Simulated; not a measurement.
A series of calculations on CH₆Sn

Part 1: Relaxation

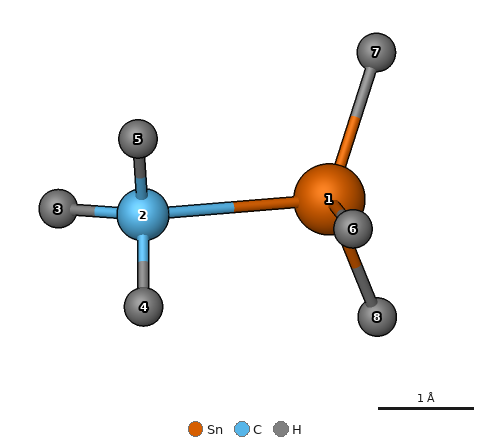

Starting structure of CH₆Sn. A ball-and-stick model, seen at a tilt.

The run was meant to prepare an end point of a later path (reaction) calculation, from a guessed geometry; whether the relaxed structure still is that end point isn't judged here.

All numbers below come from an electronic-structure code, RKS B3LYP-D4/def2-SVP.

Input file:
```yaml
crystal:
  periodic: [false, false, false]
  atoms:
    - { symbol: Sn, position_ang: [0.227734, 0.001375, 0.041994] }
    - { symbol: C, position_ang: [1.059663, -0.019791, 2.016474] }
    - { symbol: H, position_ang: [0.408805, -0.150677, 2.894909] }
    - { symbol: H, position_ang: [1.799961, -0.832725, 1.990801] }
    - { symbol: H, position_ang: [1.597009, 0.936787, 2.112968] }
    - { symbol: H, position_ang: [1.931245, 0.122697, -0.177977] }
    - { symbol: H, position_ang: [-0.671705, 1.384528, -0.413729] }
    - { symbol: H, position_ang: [-0.494312, -1.442195, -0.527141] }
basis:
  gaussian: { orbitals: def2-SVP }
hamiltonian:
  xc: b3lyp
  dispersion: d4
relax:
  f_tol: 0.03
  max_steps: 50
```

Run as
```bash
dft run input.yaml --threads 1 --pin off --max-ram 2048MiB --backend cpu --events-out ev --progress --plain --runs-dir out
```

What does the optimiser find from here?

The energy falls by 62.8 kJ/mol in 6 geometry steps. The largest force component goes from 1.4 to 0.0023 eV/Å. The largest move after the best rigid fit is that of H6, 0.83 Å. Largest moves by element: H 0.83 Å, Sn 0.22 Å, C 0.09 Å. Near-neighbour distances that change, for instance: Sn1–C2 2.143 → 2.169 Å, Sn1–H7 1.712 → 1.722 Å. Bond angles that change, for instance: C2–Sn1–H6 74.6° → 110.2°, Sn1–C2–H3 120.5° → 109.8°, C2–Sn1–H8 117.5° → 110.1°.

The structure at the end:

```xyz
8

Sn    0.4455    0.0198    0.0312
C     1.0666   -0.0229    2.1094
H     0.1867   -0.1347    2.7592
H     1.7479   -0.8690    2.2794
H     1.5850    0.9124    2.3650
H     1.8194    0.1674   -0.9966
H    -0.6011    1.3591   -0.2446
H    -0.3916   -1.4321   -0.3648
```

After the run, drawn alike:

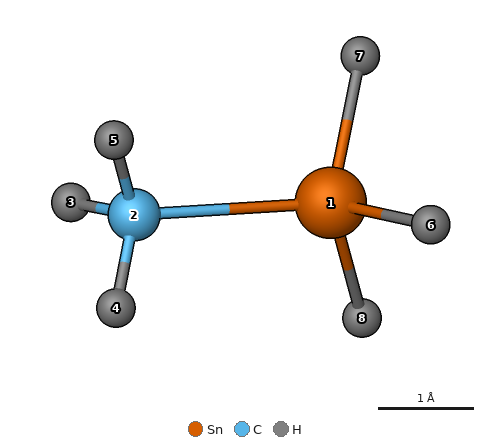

Part 2: Relaxation

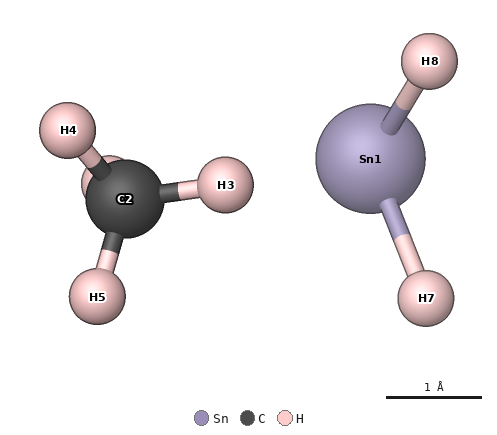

Starting structure of CH6Sn. Style: ball-and-stick. Shown at a tilt.

The run was meant to prepare an end point of a later path (reaction) calculation, from a guessed geometry; whether the relaxed structure still is that end point isn't judged here.

The calculation used RKS B3LYP-D4/def2-SVP.

Input file:
```yaml
crystal:
  periodic: [false, false, false]
  atoms:
    - { symbol: Sn, position_ang: [-0.083851, -0.031811, -1.02752] }
    - { symbol: C, position_ang: [1.601677, 0.022228, 1.86601] }
    - { symbol: H, position_ang: [0.529482, -0.194743, 1.731795] }
    - { symbol: H, position_ang: [2.039694, -0.785341, 2.465698] }
    - { symbol: H, position_ang: [1.704842, 0.983043, 2.386218] }
    - { symbol: H, position_ang: [2.133388, 0.075722, 0.898149] }
    - { symbol: H, position_ang: [-1.035754, 1.237089, -0.190803] }
    - { symbol: H, position_ang: [-1.031079, -1.306188, -0.191247] }
basis:
  gaussian: { orbitals: def2-SVP }
hamiltonian:
  xc: b3lyp
  dispersion: d4
relax:
  f_tol: 0.03
  max_steps: 50
output:
  orbitals: {}
```

Launched with:
```bash
dft run input.yaml --threads 1 --pin off --max-ram 2048MiB --backend cpu --events-out ev --progress --plain --runs-dir out
```

Question: Predict the outcome.

Answer: The largest move after the best rigid fit is that of H6, 0.17 Å. By element the largest moves are H 0.17 Å, Sn 0.09 Å, C 0.06 Å. Some distances before and after: Sn1–C2 3.349 → 3.237 Å. After 4 accepted moves (5 points after the start) the energy has fallen by 0.12 kcal/mol. Largest force component: 0.15 eV/Å at the start, 0.008 eV/Å at the end. The line search rejected the trial step at point 1 of the run, counted from 0. The run took 9.5 s on 1 thread of AMD EPYC 9R45 96-Core Processor (Zen 5), on a shared host, peak memory 0.14 GiB.

Step by step:

```
step  E − E(0), kcal/mol  largest force component, eV/Å      note
   0                0.00                         0.1519          
   1                0.19                         0.1470  rejected
   2               -0.10                         0.0640          
   3               -0.11                         0.0589          
   4               -0.12                         0.0370          
   5               -0.12                         0.0080
```

Final geometry:

```xyz
8

Sn   -0.0030   -0.0504   -0.9922
C     1.5471    0.0264    1.8489
H     0.4628   -0.1617    1.8215
H     2.0412   -0.8093    2.3635
H     1.7323    0.9700    2.3798
H     1.9797    0.1078    0.8357
H    -0.9455    1.2292   -0.1682
H    -0.9562   -1.3120   -0.1508
```

The end point in the same view:

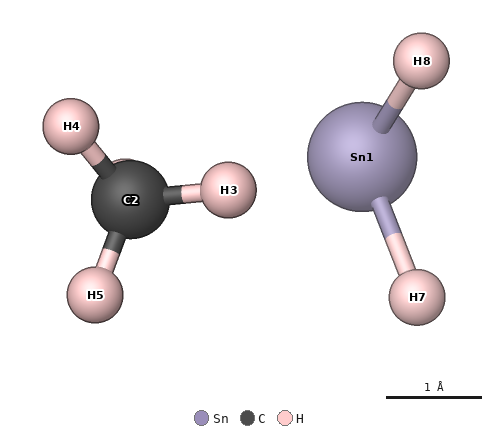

Limits of the set-up: the start holds two separate molecules, 2.7 Å apart at their closest, whose relative position is a soft coordinate.

Part 3: Path

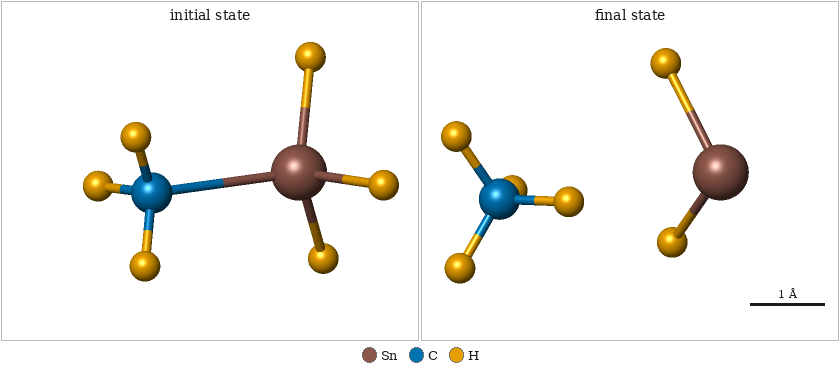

The two relaxed end points of a path for CH6Sn. Style: ball-and-stick. Shown at a tilt.

Theory: RKS B3LYP-D4/def2-SVP.

Run with 5 movable images; climbing image; force threshold 0.05 eV/Å; iteration limit 60.

Start:
```xyz
8

Sn    0.4485    0.0193    0.0303
C     1.0631   -0.0223    2.1105
H     0.1812   -0.1338    2.7576
H     1.7439   -0.8683    2.2830
H     1.5806    0.9132    2.3672
H     1.8256    0.1664   -0.9933
H    -0.5972    1.3584   -0.2495
H    -0.3874   -1.4328   -0.3676
```

End:
```xyz
8

Sn    0.0486   -0.0288   -1.0110
C     1.5246    0.0223    1.8699
H     0.4435   -0.1768    1.8119
H     2.0145   -0.8157    2.3848
H     1.6859    0.9598    2.4191
H     1.9820    0.1232    0.8694
H    -0.9286    1.2286   -0.1930
H    -0.9121   -1.3126   -0.2128
```

### Predict the minimum-energy path and its barrier.

The highest point, image 3, lies 218.9 kJ/mol above the start and 202.4 kJ/mol above the end; the end is at +16.5 kJ/mol relative to the start. Breaking: Sn1–C2 (2.17 → 2.55 at the top → 3.24 Å), Sn1–H6 (1.72 → 1.72 at the top → 2.70 Å). Forming: C2–H6 (3.20 → 1.85 at the top → 1.10 Å). The band converged in 17 iterations, with a climbing image at the top.

Energies of the converged images:

```csv
image,path (Å),E (kJ/mol)
0,0.00,0.0
1,0.54,22.0
2,1.07,121.2
3,1.61,218.9
4,2.14,100.9
5,2.68,19.7
6,3.22,16.5
```

The geometry at the top of the path:

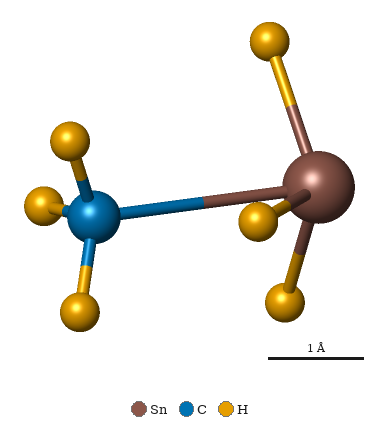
